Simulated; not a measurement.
## Molecular dynamics of ZrN2H5ClO (part 1 of 6)

The run: molecular dynamics of ZrN2H5ClO. Method and program: RKS PBE-D4/def2-SVP.

It belongs to a series of runs on one base structure; here: dynamics from the start.

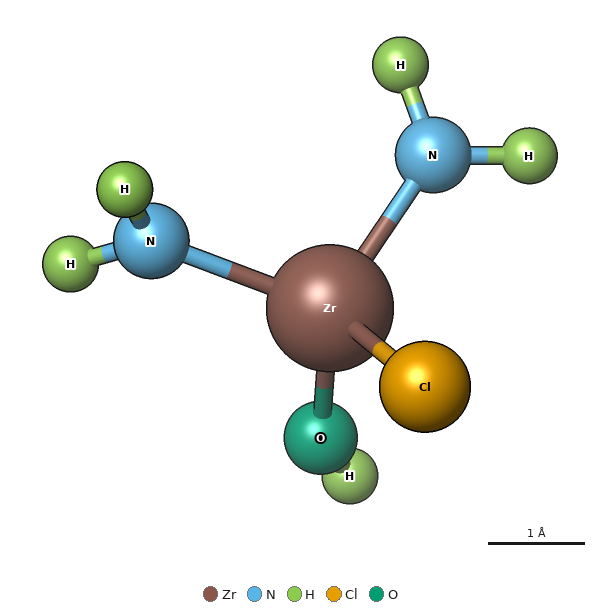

The starting structure (ball-and-stick view, seen at a tilt). Sticks mark near contacts. Bond lengths as drawn: Cl–Zr 2.40 Å, H–N 1.03 Å, H–O 0.97 Å, N–Zr 2.03 to 2.04 Å and O–Zr 1.94 Å.

Input file
```yaml
crystal:
  periodic: [false, false, false]
  atoms:
    - { symbol: Zr, position_ang: [-0.016187, -0.004036, 0.053835] }
    - { symbol: "N", position_ang: [0.084188, 0.125892, 2.086517] }
    - { symbol: H, position_ang: [-0.727774, 0.227685, 2.708297] }
    - { symbol: H, position_ang: [0.926121, 0.104551, 2.671686] }
    - { symbol: "N", position_ang: [1.914533, -0.043401, -0.572656] }
    - { symbol: H, position_ang: [2.403852, -0.818627, -1.034543] }
    - { symbol: H, position_ang: [2.512492, 0.79142, -0.629184] }
    - { symbol: Cl, position_ang: [-1.197235, 1.929905, -0.75067] }
    - { symbol: O, position_ang: [-0.85264, -1.656038, -0.51158] }
    - { symbol: H, position_ang: [-1.387249, -2.444951, -0.337803] }
basis:
  gaussian: { orbitals: def2-SVP }
hamiltonian:
  xc: pbe
  dispersion: d4
md:
  timestep: 0.5
  n_steps: 300
  ensemble: nvt_langevin
  temperature: 400.0
  initial_velocities: maxwell_boltzmann
  seed: 898832
  friction: 0.001
```

Launched with:
```bash
dft run input.yaml --threads 2 --pin off --max-ram 3072MiB --backend cpu --events-out ev --progress --plain --runs-dir out
```

Log
```
Engine: dft, x86_64-unknown-linux-gnu
Functional definition: PBE
  parameter kappa = 0.804
  parameter beta = 0.06672455060314922
  exchange = pbe_x(kappa = kappa, mu = beta*pi^2/3)
  correlation = pbe_c(beta = beta)
1250 factors; their error is unknown
mean field evaluation 1: about -18876.8013 eV, gradient 1.1e2 eV
mean field evaluation 2: about -18685.3321 eV, gradient 2.8e2 eV
mean field evaluation 4: about -18897.3903 eV, gradient 3.0e1 eV
mean field evaluation 8: about -18899.5239 eV, gradient 3.0e-1 eV
mean field evaluation 16: about -18899.4785 eV, gradient 1.1e-3 eV
mean field -18899.47845236 eV, -694.5430225975 hartree, gradient 5.4e-5 eV, S^2 0.000000; 0 other end points of the search recorded, 0 dependent functions left out
the calculation of the forces begins
reference -18899.47854320 eV, -694.5430259358 hartree; 28, 28 occupied and 88, 88 virtual orbitals, 1250 factors
md step     0: t =     0.00 fs  T =   360.0 K  F+E_penalty+E_count = -18899.70521497 eV  E_kin = 0.465336 eV  (30 SCF iters)
these checks for a lower state are left out or cut short: starts, cluster_reference, orbital_swaps, neighbouring_geometries, increment
1250 factors; their error is unknown
mean field -18899.46909654 eV, -694.5426787777 hartree, gradient 1.2e-5 eV, S^2 0.000000; 0 other end points of the search recorded, 0 dependent functions left out
the calculation of the forces begins
reference -18899.46918741 eV, -694.5426821168 hartree; 28, 28 occupied and 88, 88 virtual orbitals, 1250 factors
md step     1: t =     0.50 fs  T =   357.5 K  F+E_penalty+E_count = -18899.69566867 eV  E_kin = 0.462100 eV  (32 SCF iters, 3 dispersion substeps)
[... from here on the SCF iterations and repeated set-up lines of each step are left out, up to the last step ...]
md step     2: t =     1.00 fs  T =   334.9 K  F+E_penalty+E_count = -18899.67147879 eV  E_kin = 0.432873 eV  (32 SCF iters, 3 dispersion substeps)
md step     3: t =     1.50 fs  T =   311.1 K  F+E_penalty+E_count = -18899.64291799 eV  E_kin = 0.402135 eV  (32 SCF iters, 3 dispersion substeps)
md step     4: t =     2.00 fs  T =   295.0 K  F+E_penalty+E_count = -18899.61939700 eV  E_kin = 0.381343 eV  (32 SCF iters, 3 dispersion substeps)
md step     5: t =     2.50 fs  T =   290.3 K  F+E_penalty+E_count = -18899.60705921 eV  E_kin = 0.375215 eV  (32 SCF iters, 3 dispersion substeps)
md step     6: t =     3.00 fs  T =   289.2 K  F+E_penalty+E_count = -18899.60788648 eV  E_kin = 0.373881 eV  (32 SCF iters, 3 dispersion substeps)
md step     7: t =     3.50 fs  T =   296.5 K  F+E_penalty+E_count = -18899.61911565 eV  E_kin = 0.383294 eV  (32 SCF iters, 3 dispersion substeps)
md step     8: t =     4.00 fs  T =   306.5 K  F+E_penalty+E_count = -18899.63450617 eV  E_kin = 0.396164 eV  (31 SCF iters, 3 dispersion substeps)
md step     9: t =     4.50 fs  T =   315.7 K  F+E_penalty+E_count = -18899.64612737 eV  E_kin = 0.408136 eV  (32 SCF iters, 3 dispersion substeps)
md step    10: t =     5.00 fs  T =   319.9 K  F+E_penalty+E_count = -18899.64729315 eV  E_kin = 0.413522 eV  (32 SCF iters, 3 dispersion substeps)
md step    11: t =     5.50 fs  T =   310.4 K  F+E_penalty+E_count = -18899.63491980 eV  E_kin = 0.401199 eV  (32 SCF iters, 3 dispersion substeps)
md step    12: t =     6.00 fs  T =   292.1 K  F+E_penalty+E_count = -18899.61063123 eV  E_kin = 0.377566 eV  (32 SCF iters, 3 dispersion substeps)
md step    13: t =     6.50 fs  T =   269.0 K  F+E_penalty+E_count = -18899.58257039 eV  E_kin = 0.347651 eV  (32 SCF iters, 3 dispersion substeps)
md step    14: t =     7.00 fs  T =   256.5 K  F+E_penalty+E_count = -18899.56274069 eV  E_kin = 0.331565 eV  (32 SCF iters, 3 dispersion substeps)
md step    15: t =     7.50 fs  T =   251.8 K  F+E_penalty+E_count = -18899.55980160 eV  E_kin = 0.325526 eV  (32 SCF iters, 3 dispersion substeps)
md step    16: t =     8.00 fs  T =   261.9 K  F+E_penalty+E_count = -18899.57516066 eV  E_kin = 0.338577 eV  (32 SCF iters, 3 dispersion substeps)
md step    17: t =     8.50 fs  T =   277.1 K  F+E_penalty+E_count = -18899.60041348 eV  E_kin = 0.358229 eV  (32 SCF iters, 3 dispersion substeps)
md step    18: t =     9.00 fs  T =   295.1 K  F+E_penalty+E_count = -18899.62186441 eV  E_kin = 0.381406 eV  (31 SCF iters, 3 dispersion substeps)
md step    19: t =     9.50 fs  T =   302.1 K  F+E_penalty+E_count = -18899.62902870 eV  E_kin = 0.390469 eV  (32 SCF iters, 3 dispersion substeps)
md step    20: t =    10.00 fs  T =   290.4 K  F+E_penalty+E_count = -18899.61837479 eV  E_kin = 0.375340 eV  (32 SCF iters, 3 dispersion substeps)
md step    21: t =    10.50 fs  T =   269.3 K  F+E_penalty+E_count = -18899.59463870 eV  E_kin = 0.348051 eV  (32 SCF iters, 3 dispersion substeps)
md step    22: t =    11.00 fs  T =   242.4 K  F+E_penalty+E_count = -18899.56717818 eV  E_kin = 0.313382 eV  (32 SCF iters, 3 dispersion substeps)
md step    23: t =    11.50 fs  T =   221.1 K  F+E_penalty+E_count = -18899.54384020 eV  E_kin = 0.285762 eV  (32 SCF iters, 3 dispersion substeps)
md step    24: t =    12.00 fs  T =   209.7 K  F+E_penalty+E_count = -18899.53029700 eV  E_kin = 0.271001 eV  (32 SCF iters, 3 dispersion substeps)
md step    25: t =    12.50 fs  T =   216.5 K  F+E_penalty+E_count = -18899.52922825 eV  E_kin = 0.279790 eV  (32 SCF iters, 3 dispersion substeps)
md step    26: t =    13.00 fs  T =   219.2 K  F+E_penalty+E_count = -18899.53770458 eV  E_kin = 0.283392 eV  (32 SCF iters, 3 dispersion substeps)
md step    27: t =    13.50 fs  T =   226.8 K  F+E_penalty+E_count = -18899.54991183 eV  E_kin = 0.293124 eV  (32 SCF iters, 3 dispersion substeps)
md step    28: t =    14.00 fs  T =   237.2 K  F+E_penalty+E_count = -18899.55967318 eV  E_kin = 0.306608 eV  (32 SCF iters, 3 dispersion substeps)
md step    29: t =    14.50 fs  T =   240.4 K  F+E_penalty+E_count = -18899.56090635 eV  E_kin = 0.310731 eV  (32 SCF iters, 3 dispersion substeps)
md step    30: t =    15.00 fs  T =   232.9 K  F+E_penalty+E_count = -18899.54902883 eV  E_kin = 0.301013 eV  (31 SCF iters, 3 dispersion substeps)
md step    31: t =    15.50 fs  T =   214.1 K  F+E_penalty+E_count = -18899.52509314 eV  E_kin = 0.276790 eV  (32 SCF iters, 3 dispersion substeps)
md step    32: t =    16.00 fs  T =   194.0 K  F+E_penalty+E_count = -18899.49569313 eV  E_kin = 0.250756 eV  (33 SCF iters, 3 dispersion substeps)
md step    33: t =    16.50 fs  T =   176.8 K  F+E_penalty+E_count = -18899.47132525 eV  E_kin = 0.228467 eV  (33 SCF iters, 3 dispersion substeps)
md step    34: t =    17.00 fs  T =   167.0 K  F+E_penalty+E_count = -18899.46174672 eV  E_kin = 0.215887 eV  (32 SCF iters, 3 dispersion substeps)
md step    35: t =    17.50 fs  T =   173.3 K  F+E_penalty+E_count = -18899.46990120 eV  E_kin = 0.223955 eV  (32 SCF iters, 3 dispersion substeps)
md step    36: t =    18.00 fs  T =   187.0 K  F+E_penalty+E_count = -18899.49038838 eV  E_kin = 0.241721 eV  (32 SCF iters, 3 dispersion substeps)
md step    37: t =    18.50 fs  T =   203.7 K  F+E_penalty+E_count = -18899.51142052 eV  E_kin = 0.263321 eV  (32 SCF iters, 3 dispersion substeps)
md step    38: t =    19.00 fs  T =   211.4 K  F+E_penalty+E_count = -18899.52234279 eV  E_kin = 0.273243 eV  (32 SCF iters, 3 dispersion substeps)
md step    39: t =    19.50 fs  T =   210.8 K  F+E_penalty+E_count = -18899.51909405 eV  E_kin = 0.272481 eV  (32 SCF iters, 3 dispersion substeps)
md step    40: t =    20.00 fs  T =   195.5 K  F+E_penalty+E_count = -18899.50417484 eV  E_kin = 0.252758 eV  (32 SCF iters, 3 dispersion substeps)
md step    41: t =    20.50 fs  T =   176.9 K  F+E_penalty+E_count = -18899.48580218 eV  E_kin = 0.228606 eV  (33 SCF iters, 3 dispersion substeps)
md step    42: t =    21.00 fs  T =   170.1 K  F+E_penalty+E_count = -18899.47253059 eV  E_kin = 0.219893 eV  (33 SCF iters, 3 dispersion substeps)
md step    43: t =    21.50 fs  T =   167.0 K  F+E_penalty+E_count = -18899.46901024 eV  E_kin = 0.215919 eV  (33 SCF iters, 3 dispersion substeps)
md step    44: t =    22.00 fs  T =   167.3 K  F+E_penalty+E_count = -18899.47567111 eV  E_kin = 0.216212 eV  (33 SCF iters, 3 dispersion substeps)
md step    45: t =    22.50 fs  T =   179.0 K  F+E_penalty+E_count = -18899.48976678 eV  E_kin = 0.231399 eV  (32 SCF iters, 3 dispersion substeps)
md step    46: t =    23.00 fs  T =   193.0 K  F+E_penalty+E_count = -18899.50698416 eV  E_kin = 0.249481 eV  (32 SCF iters, 3 dispersion substeps)
md step    47: t =    23.50 fs  T =   204.4 K  F+E_penalty+E_count = -18899.52202722 eV  E_kin = 0.264254 eV  (32 SCF iters, 3 dispersion substeps)
md step    48: t =    24.00 fs  T =   203.5 K  F+E_penalty+E_count = -18899.52921500 eV  E_kin = 0.262991 eV  (32 SCF iters, 3 dispersion substeps)
md step    49: t =    24.50 fs  T =   200.6 K  F+E_penalty+E_count = -18899.52532788 eV  E_kin = 0.259308 eV  (32 SCF iters, 3 dispersion substeps)
md step    50: t =    25.00 fs  T =   187.2 K  F+E_penalty+E_count = -18899.51046264 eV  E_kin = 0.241974 eV  (31 SCF iters, 3 dispersion substeps)
md step    51: t =    25.50 fs  T =   164.6 K  F+E_penalty+E_count = -18899.48966028 eV  E_kin = 0.212795 eV  (33 SCF iters, 3 dispersion substeps)
md step    52: t =    26.00 fs  T =   150.9 K  F+E_penalty+E_count = -18899.47238454 eV  E_kin = 0.195101 eV  (33 SCF iters, 3 dispersion substeps)
md step    53: t =    26.50 fs  T =   143.4 K  F+E_penalty+E_count = -18899.46672825 eV  E_kin = 0.185355 eV  (33 SCF iters, 3 dispersion substeps)
md step    54: t =    27.00 fs  T =   149.1 K  F+E_penalty+E_count = -18899.47542634 eV  E_kin = 0.192668 eV  (32 SCF iters, 3 dispersion substeps)
md step    55: t =    27.50 fs  T =   161.8 K  F+E_penalty+E_count = -18899.49246385 eV  E_kin = 0.209204 eV  (32 SCF iters, 3 dispersion substeps)
md step    56: t =    28.00 fs  T =   169.6 K  F+E_penalty+E_count = -18899.50736787 eV  E_kin = 0.219191 eV  (32 SCF iters, 3 dispersion substeps)
md step    57: t =    28.50 fs  T =   174.4 K  F+E_penalty+E_count = -18899.51248891 eV  E_kin = 0.225423 eV  (32 SCF iters, 3 dispersion substeps)
md step    58: t =    29.00 fs  T =   170.2 K  F+E_penalty+E_count = -18899.50602655 eV  E_kin = 0.220006 eV  (30 SCF iters, 3 dispersion substeps)
md step    59: t =    29.50 fs  T =   160.7 K  F+E_penalty+E_count = -18899.49225762 eV  E_kin = 0.207725 eV  (33 SCF iters, 3 dispersion substeps)
md step    60: t =    30.00 fs  T =   149.3 K  F+E_penalty+E_count = -18899.47716190 eV  E_kin = 0.192955 eV  (32 SCF iters, 3 dispersion substeps)
md step    61: t =    30.50 fs  T =   135.8 K  F+E_penalty+E_count = -18899.46676867 eV  E_kin = 0.175538 eV  (33 SCF iters, 3 dispersion substeps)
md step    62: t =    31.00 fs  T =   137.5 K  F+E_penalty+E_count = -18899.46503178 eV  E_kin = 0.177684 eV  (33 SCF iters, 3 dispersion substeps)
md step    63: t =    31.50 fs  T =   150.4 K  F+E_penalty+E_count = -18899.47177167 eV  E_kin = 0.194365 eV  (32 SCF iters, 3 dispersion substeps)
md step    64: t =    32.00 fs  T =   159.5 K  F+E_penalty+E_count = -18899.48459971 eV  E_kin = 0.206206 eV  (32 SCF iters, 3 dispersion substeps)
md step    65: t =    32.50 fs  T =   167.3 K  F+E_penalty+E_count = -18899.49974891 eV  E_kin = 0.216200 eV  (32 SCF iters, 3 dispersion substeps)
md step    66: t =    33.00 fs  T =   174.1 K  F+E_penalty+E_count = -18899.51218562 eV  E_kin = 0.225103 eV  (32 SCF iters, 3 dispersion substeps)
md step    67: t =    33.50 fs  T =   182.6 K  F+E_penalty+E_count = -18899.51770657 eV  E_kin = 0.236008 eV  (32 SCF iters, 3 dispersion substeps)
md step    68: t =    34.00 fs  T =   177.4 K  F+E_penalty+E_count = -18899.51349660 eV  E_kin = 0.229309 eV  (32 SCF iters, 3 dispersion substeps)
md step    69: t =    34.50 fs  T =   169.4 K  F+E_penalty+E_count = -18899.50119571 eV  E_kin = 0.218909 eV  (32 SCF iters, 3 dispersion substeps)
md step    70: t =    35.00 fs  T =   161.0 K  F+E_penalty+E_count = -18899.48636917 eV  E_kin = 0.208085 eV  (32 SCF iters, 3 dispersion substeps)
md step    71: t =    35.50 fs  T =   153.6 K  F+E_penalty+E_count = -18899.47566110 eV  E_kin = 0.198521 eV  (32 SCF iters, 3 dispersion substeps)
md step    72: t =    36.00 fs  T =   154.5 K  F+E_penalty+E_count = -18899.47351367 eV  E_kin = 0.199658 eV  (32 SCF iters, 3 dispersion substeps)
md step    73: t =    36.50 fs  T =   162.9 K  F+E_penalty+E_count = -18899.48031033 eV  E_kin = 0.210616 eV  (32 SCF iters, 3 dispersion substeps)
md step    74: t =    37.00 fs  T =   174.1 K  F+E_penalty+E_count = -18899.49058321 eV  E_kin = 0.225034 eV  (32 SCF iters, 3 dispersion substeps)
md step    75: t =    37.50 fs  T =   174.4 K  F+E_penalty+E_count = -18899.49619765 eV  E_kin = 0.225438 eV  (32 SCF iters, 3 dispersion substeps)
md step    76: t =    38.00 fs  T =   172.2 K  F+E_penalty+E_count = -18899.49281662 eV  E_kin = 0.222618 eV  (32 SCF iters, 3 dispersion substeps)
md step    77: t =    38.50 fs  T =   155.6 K  F+E_penalty+E_count = -18899.48120428 eV  E_kin = 0.201138 eV  (31 SCF iters, 3 dispersion substeps)
md step    78: t =    39.00 fs  T =   137.5 K  F+E_penalty+E_count = -18899.46591235 eV  E_kin = 0.177774 eV  (32 SCF iters, 3 dispersion substeps)
md step    79: t =    39.50 fs  T =   125.2 K  F+E_penalty+E_count = -18899.45237445 eV  E_kin = 0.161869 eV  (33 SCF iters, 3 dispersion substeps)
md step    80: t =    40.00 fs  T =   125.4 K  F+E_penalty+E_count = -18899.44369779 eV  E_kin = 0.162149 eV  (33 SCF iters, 3 dispersion substeps)
md step    81: t =    40.50 fs  T =   121.4 K  F+E_penalty+E_count = -18899.44046577 eV  E_kin = 0.156892 eV  (33 SCF iters, 3 dispersion substeps)
md step    82: t =    41.00 fs  T =   120.1 K  F+E_penalty+E_count = -18899.44206359 eV  E_kin = 0.155202 eV  (31 SCF iters, 3 dispersion substeps)
md step    83: t =    41.50 fs  T =   123.7 K  F+E_penalty+E_count = -18899.44636835 eV  E_kin = 0.159863 eV  (32 SCF iters, 3 dispersion substeps)
md step    84: t =    42.00 fs  T =   126.0 K  F+E_penalty+E_count = -18899.45214123 eV  E_kin = 0.162813 eV  (32 SCF iters, 3 dispersion substeps)
md step    85: t =    42.50 fs  T =   129.2 K  F+E_penalty+E_count = -18899.45829738 eV  E_kin = 0.167025 eV  (32 SCF iters, 3 dispersion substeps)
md step    86: t =    43.00 fs  T =   134.9 K  F+E_penalty+E_count = -18899.46221922 eV  E_kin = 0.174309 eV  (32 SCF iters, 3 dispersion substeps)
md step    87: t =    43.50 fs  T =   135.3 K  F+E_penalty+E_count = -18899.46212009 eV  E_kin = 0.174932 eV  (31 SCF iters, 3 dispersion substeps)
md step    88: t =    44.00 fs  T =   135.5 K  F+E_penalty+E_count = -18899.45866344 eV  E_kin = 0.175151 eV  (32 SCF iters, 3 dispersion substeps)
md step    89: t =    44.50 fs  T =   133.1 K  F+E_penalty+E_count = -18899.45421831 eV  E_kin = 0.172029 eV  (32 SCF iters, 3 dispersion substeps)
md step    90: t =    45.00 fs  T =   131.3 K  F+E_penalty+E_count = -18899.45156887 eV  E_kin = 0.169717 eV  (32 SCF iters, 3 dispersion substeps)
md step    91: t =    45.50 fs  T =   130.4 K  F+E_penalty+E_count = -18899.45324548 eV  E_kin = 0.168574 eV  (30 SCF iters, 3 dispersion substeps)
md step    92: t =    46.00 fs  T =   139.1 K  F+E_penalty+E_count = -18899.45949840 eV  E_kin = 0.179837 eV  (31 SCF iters, 3 dispersion substeps)
md step    93: t =    46.50 fs  T =   144.4 K  F+E_penalty+E_count = -18899.46673946 eV  E_kin = 0.186593 eV  (31 SCF iters, 3 dispersion substeps)
md step    94: t =    47.00 fs  T =   149.2 K  F+E_penalty+E_count = -18899.47109036 eV  E_kin = 0.192918 eV  (31 SCF iters, 3 dispersion substeps)
md step    95: t =    47.50 fs  T =   148.2 K  F+E_penalty+E_count = -18899.46939159 eV  E_kin = 0.191554 eV  (31 SCF iters, 3 dispersion substeps)
md step    96: t =    48.00 fs  T =   138.2 K  F+E_penalty+E_count = -18899.46198914 eV  E_kin = 0.178692 eV  (31 SCF iters, 3 dispersion substeps)
md step    97: t =    48.50 fs  T =   128.6 K  F+E_penalty+E_count = -18899.45201548 eV  E_kin = 0.166227 eV  (32 SCF iters, 3 dispersion substeps)
md step    98: t =    49.00 fs  T =   124.3 K  F+E_penalty+E_count = -18899.44250003 eV  E_kin = 0.160713 eV  (32 SCF iters, 3 dispersion substeps)
md step    99: t =    49.50 fs  T =   120.4 K  F+E_penalty+E_count = -18899.43539121 eV  E_kin = 0.155593 eV  (32 SCF iters, 3 dispersion substeps)
md step   100: t =    50.00 fs  T =   123.1 K  F+E_penalty+E_count = -18899.43079369 eV  E_kin = 0.159177 eV  (32 SCF iters, 3 dispersion substeps)
md step   101: t =    50.50 fs  T =   124.2 K  F+E_penalty+E_count = -18899.42770673 eV  E_kin = 0.160602 eV  (31 SCF iters, 3 dispersion substeps)
md step   102: t =    51.00 fs  T =   125.5 K  F+E_penalty+E_count = -18899.42592943 eV  E_kin = 0.162197 eV  (31 SCF iters, 3 dispersion substeps)
md step   103: t =    51.50 fs  T =   123.8 K  F+E_penalty+E_count = -18899.42618457 eV  E_kin = 0.159993 eV  (32 SCF iters, 3 dispersion substeps)
md step   104: t =    52.00 fs  T =   127.5 K  F+E_penalty+E_count = -18899.42810445 eV  E_kin = 0.164752 eV  (32 SCF iters, 3 dispersion substeps)
md step   105: t =    52.50 fs  T =   130.8 K  F+E_penalty+E_count = -18899.43008799 eV  E_kin = 0.169064 eV  (31 SCF iters, 3 dispersion substeps)
md step   106: t =    53.00 fs  T =   136.2 K  F+E_penalty+E_count = -18899.43093646 eV  E_kin = 0.176046 eV  (30 SCF iters, 3 dispersion substeps)
md step   107: t =    53.50 fs  T =   136.8 K  F+E_penalty+E_count = -18899.42961188 eV  E_kin = 0.176844 eV  (30 SCF iters, 3 dispersion substeps)
md step   108: t =    54.00 fs  T =   142.4 K  F+E_penalty+E_count = -18899.42685553 eV  E_kin = 0.184123 eV  (31 SCF iters, 3 dispersion substeps)
md step   109: t =    54.50 fs  T =   140.4 K  F+E_penalty+E_count = -18899.42416750 eV  E_kin = 0.181461 eV  (30 SCF iters, 3 dispersion substeps)
md step   110: t =    55.00 fs  T =   140.7 K  F+E_penalty+E_count = -18899.42330744 eV  E_kin = 0.181866 eV  (30 SCF iters, 3 dispersion substeps)
md step   111: t =    55.50 fs  T =   142.4 K  F+E_penalty+E_count = -18899.42496263 eV  E_kin = 0.184017 eV  (31 SCF iters, 3 dispersion substeps)
md step   112: t =    56.00 fs  T =   149.7 K  F+E_penalty+E_count = -18899.42706165 eV  E_kin = 0.193516 eV  (31 SCF iters, 3 dispersion substeps)
md step   113: t =    56.50 fs  T =   151.3 K  F+E_penalty+E_count = -18899.42650004 eV  E_kin = 0.195536 eV  (31 SCF iters, 3 dispersion substeps)
md step   114: t =    57.00 fs  T =   148.6 K  F+E_penalty+E_count = -18899.42206069 eV  E_kin = 0.192023 eV  (31 SCF iters, 3 dispersion substeps)
md step   115: t =    57.50 fs  T =   141.6 K  F+E_penalty+E_count = -18899.41548789 eV  E_kin = 0.183092 eV  (31 SCF iters, 3 dispersion substeps)
md step   116: t =    58.00 fs  T =   138.4 K  F+E_penalty+E_count = -18899.40910293 eV  E_kin = 0.178902 eV  (31 SCF iters, 3 dispersion substeps)
md step   117: t =    58.50 fs  T =   134.7 K  F+E_penalty+E_count = -18899.40414551 eV  E_kin = 0.174053 eV  (30 SCF iters, 3 dispersion substeps)
md step   118: t =    59.00 fs  T =   131.4 K  F+E_penalty+E_count = -18899.40036904 eV  E_kin = 0.169790 eV  (31 SCF iters, 3 dispersion substeps)
md step   119: t =    59.50 fs  T =   127.7 K  F+E_penalty+E_count = -18899.39654432 eV  E_kin = 0.165049 eV  (31 SCF iters, 3 dispersion substeps)
md step   120: t =    60.00 fs  T =   125.8 K  F+E_penalty+E_count = -18899.39147052 eV  E_kin = 0.162665 eV  (31 SCF iters, 3 dispersion substeps)
md step   121: t =    60.50 fs  T =   122.3 K  F+E_penalty+E_count = -18899.38436398 eV  E_kin = 0.158086 eV  (31 SCF iters, 3 dispersion substeps)
md step   122: t =    61.00 fs  T =   118.0 K  F+E_penalty+E_count = -18899.37609935 eV  E_kin = 0.152575 eV  (30 SCF iters, 3 dispersion substeps)
md step   123: t =    61.50 fs  T =   112.3 K  F+E_penalty+E_count = -18899.36835151 eV  E_kin = 0.145116 eV  (30 SCF iters, 3 dispersion substeps)
md step   124: t =    62.00 fs  T =   112.8 K  F+E_penalty+E_count = -18899.36404637 eV  E_kin = 0.145743 eV  (31 SCF iters, 3 dispersion substeps)
md step   125: t =    62.50 fs  T =   112.4 K  F+E_penalty+E_count = -18899.36431151 eV  E_kin = 0.145238 eV  (31 SCF iters, 3 dispersion substeps)
md step   126: t =    63.00 fs  T =   116.5 K  F+E_penalty+E_count = -18899.36859592 eV  E_kin = 0.150632 eV  (30 SCF iters, 3 dispersion substeps)
```

A run of the PBE-D4/def2-SVP dynamics calculation behind this (10 atoms in its input) took 4.5 min (wall time) on 2 threads of AMD EPYC 9R45 (Zen 5), with a peak memory of 0.18 GiB. The host was shared with other jobs. The program was a development build.
